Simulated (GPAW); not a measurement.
# Cr2C(OH)2 MXene monolayer: simulated STM images, part 2 of 2

Wanted: filled- and empty-state images of Cr2C(OH)2 MXene monolayer, with its work function.

GPAW 26.7.0; GPAW, PAW setups; layer in a repeated cell with vacuum, relaxation of atoms and in-plane cell (the session's first sound run).

So far. Step 2 (Relaxation): The relaxation lowered the energy of the cell by 1.79 eV (energies extrapolated to zero smearing; the optimiser's log prints free energies). The largest force left on a free atom is 0.0093 eV/Å.

### Step 3. Plane waves, PBE (continued)

Level of this step: GPAW, PAW setups; slab in vacuum (GPAW).

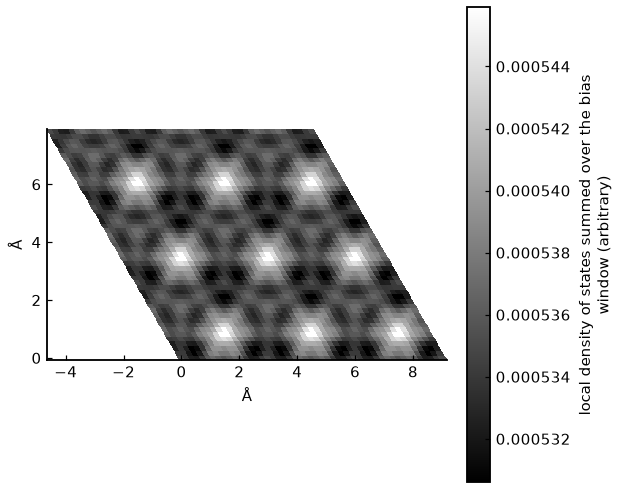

Local density of states summed over the bias window over a1 and a2. Sample bias 0.5 V, constant height 4.0 Å over the top atom. The cell is repeated, with its origin at the lower left corner.

Force by atom:

| atom | x (eV/Å) | y (eV/Å) | z (eV/Å) | size |
| --- | --- | --- | --- | --- |
| H1 | 0.000 | 0.000 | -0.101 | 0.101 |
| O2 | 0.000 | 0.000 | 0.119 | 0.119 |
| Cr3 | 0.000 | 0.000 | 0.006 | 0.006 |
| C4 | 0.000 | 0.000 | 0.000 | 0.000 |
| Cr5 | 0.000 | 0.000 | -0.006 | 0.006 |
| O6 | 0.000 | 0.000 | -0.119 | 0.119 |
| H7 | 0.000 | 0.000 | 0.101 | 0.101 |

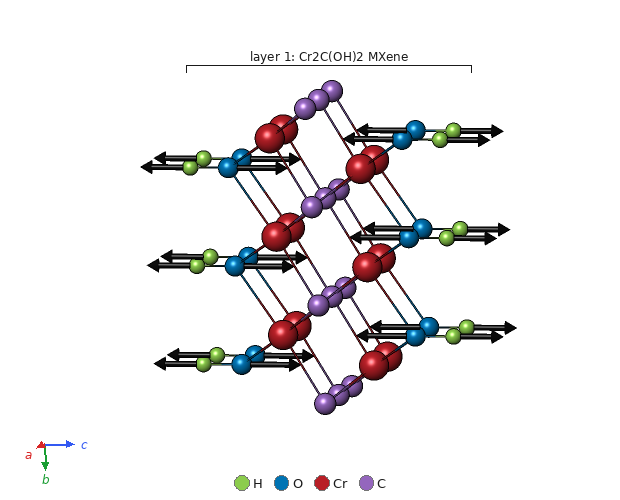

Force as arrows, the longest 0.119 eV/Å. 2×3×1 cells are drawn. Some periodic images of atoms are drawn too.

The potential is flat to 0.004 eV/Å where it is read, so the vacuum is wide enough.

### Step 4. A changed run

One more run, with changed settings.

run.py reads:

```python
import json
import numpy as np
from ase import Atoms
from gpaw import GPAW, PW

slab = Atoms(
    ['H', 'O', 'Cr', 'C', 'Cr', 'O', 'H'],
    positions=[
        [0.00000, 1.73641, 7.00000],
        [-0.00000, 1.73641, 7.97370],
        [1.50378, 0.86821, 9.19481],
        [0.00000, 0.00000, 10.26570],
        [-0.00000, 1.73641, 11.33659],
        [1.50378, 0.86821, 12.55771],
        [1.50378, 0.86821, 13.53141]],
    cell=[[3.00756, 0.0, 0.0], [-1.50378, 2.60463, 0.0], [0.0, 0.0, 20.5314]],
    pbc=[True, True, False],
    magmoms=[0.0, 0.0, 2.0, 0.0, 2.0, 0.0, 0.0])

slab.calc = GPAW(mode=PW(500), xc='PBE', kpts={'size': (1, 1, 1), 'gamma': True},
                 occupations={'name': 'fermi-dirac', 'width': 0.05}, nbands='160%',
                 convergence={'density': 1e-05}, maxiter=100,
                 poissonsolver={'dipolelayer': 'xy'},
                 symmetry={'tolerance': 1e-3}, txt='slab.txt')
result = {}
energy = slab.get_potential_energy()
fermi = slab.calc.get_fermi_level()
v = slab.calc.get_electrostatic_potential().mean((0, 1)) - fermi
n = slab.calc.get_pseudo_density().mean((0, 1))
L = slab.cell[2, 2]
z = np.arange(len(v)) * L / len(v)
low, high = slab.positions[:, 2].min(), slab.positions[:, 2].max()
below, above = np.interp([low - 4.8, high + 4.8], z, v)
slopes = [np.interp(x, z, np.gradient(v, z)) for x in (low - 4.8, high + 4.8)]
eps = np.array([[slab.calc.get_eigenvalues(k, s) for k in range(len(slab.calc.get_ibz_k_points()))]
                for s in range(slab.calc.get_number_of_spins())]) - fermi
top, bottom = eps[eps < 0].max(), eps[eps > 0].min()
dipole = slab.get_dipole_moment()[2]
print(f'energy {energy:.4f} eV, Fermi level {fermi:.4f} eV, dipole {dipole:.5f} e A')
print(f'potential 4.8 A off the faces, from the Fermi level: lower {below:.4f} eV, upper {above:.4f} eV')
print(f'slope of the potential there: lower {slopes[0]:.5f}, upper {slopes[1]:.5f} eV/A')
print(f'nearest levels on the mesh: {top:.4f} and {bottom:.4f} eV')
print('magnetic moment', round(slab.get_magnetic_moment(), 3))
result.update(energy=energy, fermi=fermi, dipole=dipole, below=below, above=above, slopes=slopes, edges=[top, bottom],
              z=z.tolist(), v=v.tolist(), n=n.tolist(), positions=slab.positions.tolist(),
              forces=slab.get_forces(apply_constraint=False).tolist(), moments=slab.get_magnetic_moments().tolist())
json.dump(result, open('result.json', 'w'))
```

Run with:

```bash
$ OMP_NUM_THREADS=1 OPENBLAS_NUM_THREADS=1 python run.py
```

Output:

```text
energy -43.4380 eV, Fermi level 1.2549 eV, dipole 0.00023 e A
potential 4.8 A off the faces, from the Fermi level: lower 2.4980 eV, upper 2.4964 eV
slope of the potential there: lower -0.00305, upper 0.00305 eV/A
nearest levels on the mesh: -0.5107 and 0.5408 eV
magnetic moment -0.0
```

The job ended after 14 s (1 thread of Arm Neoverse V1, shared host; peak memory 0.2 GiB).

The run finished. A setting was moved off its sound value on purpose, so it serves as a test and not as the result.

The fault put into the input: one k-point (kpts = [1, 1]).

Side by side:

| quantity | this run | sound run | difference |
| --- | --- | --- | --- |
| upper work function (eV) | 2.4964 | 1.6963 | 0.800 |
| lower work function (eV) | 2.4980 | 1.6978 | 0.800 |
| sum of the site moments (μB) | 2.522e-5 | 4.2559 | -4.26 |

One result that differs is the sum of the site moments, 2.5e-5 μB against 4.26 μB.

### Step 5. Outcome

```json
{
  "work function, both faces": "1.70 eV",
  "dipole along the normal": "2.3e-4 e Å, near the numerical noise",
  "corrugation at -0.5 V": "0.0245 Å",
  "corrugation at 0.5 V": "0.0299 Å as printed, 0.021 Å or less without short-wave noise"
}
```

What this shows: At 0.5 V GPAW's map carries short-wave noise, which can't be real at this height: without waves under 1.5 Å it spans 0.021 Å against 0.030 Å printed. The reading below uses the filtered value, which may still be too high. In GPAW's constant-current maps the tip height varies by under 0.05 Å at every bias shown (0.025 Å at most), which is near the numerical ripple of the maps: an s-wave tip would see an almost flat surface. Negative sample bias images filled states, positive bias empty ones. The images are of Tersoff-Hamann type: an s-wave tip, no tip-sample forces, heights closer than in a microscope. The starting lattice was a guess from atomic radii; the relaxation moved it by 6 %. The small printed dipole stands for a step of -5.4 meV from the lower to the upper face, and the probes find -1.5 meV; values this small are near the numerical noise of both. One magnetic start was tried; another order may lie lower. The layer's cell and atoms come from the relaxation; spin-orbit coupling and temperature are left out.

[Logs are printed without paths, hosts, clocks, repeated set-up lines and the standing remarks that a program may print on its own settings, such as how far it seeks lower states.]

[Hosts, paths, dates, database ids (printed as entryN), source tags and the programs' standing remarks are cut or masked in the printed files.]
